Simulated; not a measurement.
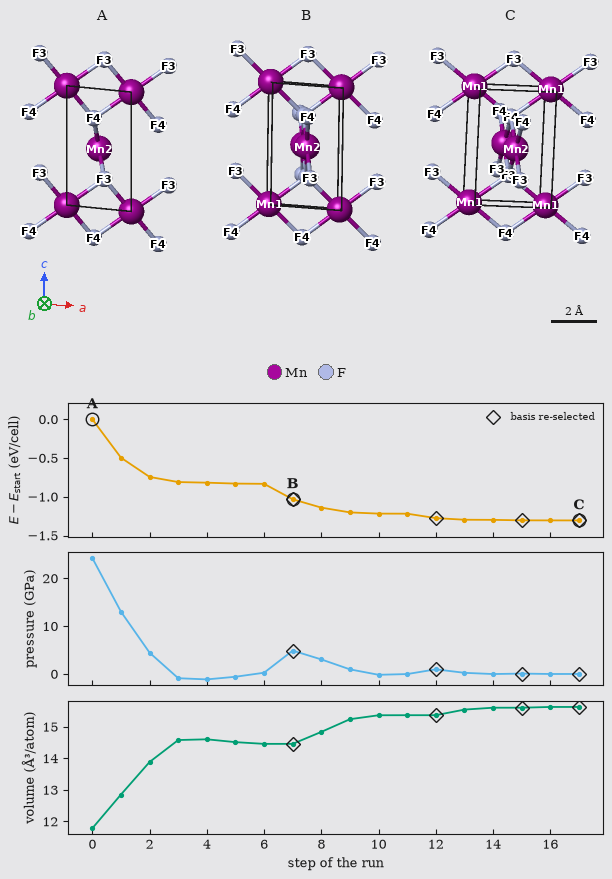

Frames of a relaxation of a crystal of MnF (built on the tenorite_15 type) (coarse preliminary run), marked on the history of the run. A ball-and-stick model of the cell of the calculation, seen along the b axis.

Case: tenorite type (C2/c, No. 15).

These are results of DFT PBE, scalar-relativistic, plane waves, PAW, not measurements. (plane-wave cutoff 420 eV; k-point mesh 6 × 6 × 4; occupations gaussian; smearing width 0.1 eV; collinear spin; cell and atoms relaxed; force threshold 0.04 eV/Å; at most 70 steps)

Question: Describe the path.

Answer: After 13 accepted moves (17 points after the start) the energy has fallen by 1.305 eV per cell of the calculation. The largest force component goes from 0.081 to 0.00034 eV/Å. Pressure: 24.25 GPa at the start and 0.01 GPa at the end. At 4 points the geometry stayed and the basis and grid were re-selected for the new cell (energy shift of 0.200 eV per cell of the calculation at most each time). The largest moves relative to the cell, 0.39 Å, are those of F3 and F4. F4 goes along [1 −1 0]. Mn stays in place. The drawn cell changes as follows: a = b 3.050 → 3.464 Å (+13.6 %), c 5.393 → 5.212 Å (−3.4 %), α 97.7° → 90.2°, β 97.7° → 90.2°, γ 72.3° → 89.9°; the volume changes by +32.6 %. Among the contacts that change: Mn1–F3 2.051 → 2.166 Å. Among the angles between lasting bonds that change: Mn1–F3–Mn2 145.8° → 111.7°, F3–Mn1–F4 84.3° → 73.9°, F3–Mn1–F3 95.7° → 106.1°. The space group, which depends on the tolerance, stays C2/c (No. 15). Energy changes below include the shifts from bases selected anew. From step 0 to 7: F atoms move most (0.24 Å), volume +22.7 %, energy −1.032 eV per cell of the calculation. From step 7 to 17: F atoms move most (0.11 Å), volume +8.1 %, energy −0.273 eV per cell of the calculation.

```json
{"step": "0", "E − E(0), meV/atom": "0.00", "largest force component, eV/Å": "0.0811", "pressure, GPa": "24.25", "volume, Å³/atom": "11.786", "note": ""}
{"step": "1", "E − E(0), meV/atom": "-123.81", "largest force component, eV/Å": "0.0892", "pressure, GPa": "13.03", "volume, Å³/atom": "12.856", "note": ""}
{"step": "2", "E − E(0), meV/atom": "-185.85", "largest force component, eV/Å": "0.1711", "pressure, GPa": "4.46", "volume, Å³/atom": "13.887", "note": ""}
{"step": "3", "E − E(0), meV/atom": "-202.43", "largest force component, eV/Å": "0.1530", "pressure, GPa": "-0.88", "volume, Å³/atom": "14.582", "note": ""}
{"step": "4", "E − E(0), meV/atom": "-204.42", "largest force component, eV/Å": "0.1258", "pressure, GPa": "-1.13", "volume, Å³/atom": "14.605", "note": ""}
{"step": "5", "E − E(0), meV/atom": "-207.37", "largest force component, eV/Å": "0.0549", "pressure, GPa": "-0.58", "volume, Å³/atom": "14.515", "note": ""}
{"step": "6", "E − E(0), meV/atom": "-208.13", "largest force component, eV/Å": "0.0094", "pressure, GPa": "0.27", "volume, Å³/atom": "14.461", "note": ""}
{"step": "7", "E − E(0), meV/atom": "-258.01", "largest force component, eV/Å": "0.0083", "pressure, GPa": "4.90", "volume, Å³/atom": "14.461", "note": "same geometry, new basis"}
{"step": "8", "E − E(0), meV/atom": "-284.92", "largest force component, eV/Å": "0.0035", "pressure, GPa": "3.05", "volume, Å³/atom": "14.840", "note": ""}
{"step": "9", "E − E(0), meV/atom": "-300.35", "largest force component, eV/Å": "0.0081", "pressure, GPa": "0.97", "volume, Å³/atom": "15.242", "note": ""}
{"step": "10", "E − E(0), meV/atom": "-304.25", "largest force component, eV/Å": "0.0027", "pressure, GPa": "-0.16", "volume, Å³/atom": "15.368", "note": ""}
{"step": "11", "E − E(0), meV/atom": "-304.47", "largest force component, eV/Å": "0.0033", "pressure, GPa": "-0.01", "volume, Å³/atom": "15.369", "note": ""}
{"step": "12", "E − E(0), meV/atom": "-318.79", "largest force component, eV/Å": "0.0045", "pressure, GPa": "0.98", "volume, Å³/atom": "15.369", "note": "same geometry, new basis"}
{"step": "13", "E − E(0), meV/atom": "-324.02", "largest force component, eV/Å": "0.0000", "pressure, GPa": "0.25", "volume, Å³/atom": "15.547", "note": ""}
{"step": "14", "E − E(0), meV/atom": "-324.43", "largest force component, eV/Å": "0.0007", "pressure, GPa": "-0.01", "volume, Å³/atom": "15.607", "note": ""}
{"step": "15", "E − E(0), meV/atom": "-325.93", "largest force component, eV/Å": "0.0003", "pressure, GPa": "0.09", "volume, Å³/atom": "15.607", "note": "same geometry, new basis"}
{"step": "16", "E − E(0), meV/atom": "-326.16", "largest force component, eV/Å": "0.0006", "pressure, GPa": "0.00", "volume, Å³/atom": "15.630", "note": ""}
{"step": "17", "E − E(0), meV/atom": "-326.25", "largest force component, eV/Å": "0.0003", "pressure, GPa": "0.01", "volume, Å³/atom": "15.630", "note": "same geometry, new basis"}
```

Timing: the PBE cell relaxation behind this (4 atoms in its input) took 3.2 min of wall time on one thread of Arm Neoverse V1, with a peak memory of 0.42 GiB. Command: `dft run input.yaml --threads 1 --pin off --max-ram 2560MiB --backend cpu --events-out ev --progress --plain --runs-dir out`. The host was shared, so the time is rough. The program was a development build.
